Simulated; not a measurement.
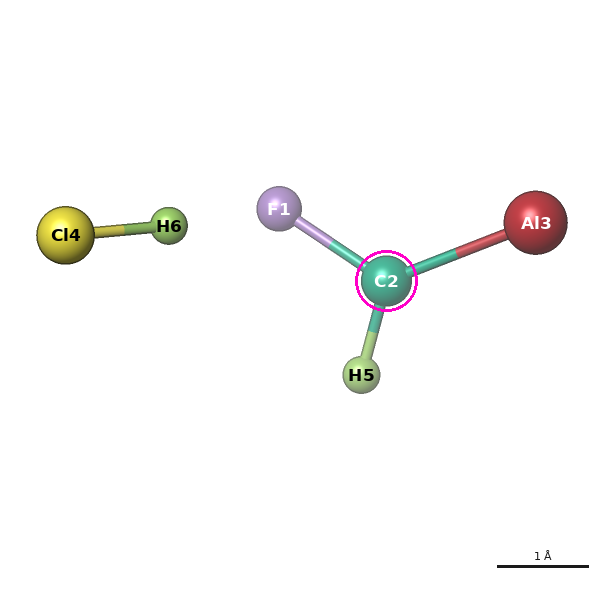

Orthographic view. Atoms fade into the background with distance from the viewer. The species has charge −1 and is a spin singlet. Computed geometry: PBE0-D4/def2-TZVPD optimisation. No frequency run is at hand to confirm it as a minimum.

Which atoms are bonded to the circled atom?

The circled atom is C2; it is bonded to F1, Al3, H5.

Which atom is nearest the viewer?

Cl4, 1.0 Å in front of the mean position.

Which two atoms are farthest apart in space?

Al3 and Cl4, 5.22 Å.

The PBE0-D4/def2-TZVPD run behind this (6 atoms in its input) took 59 s on 2 threads of Intel Xeon Platinum 8375C. The host was shared, so the time is rough. The program was a development build.
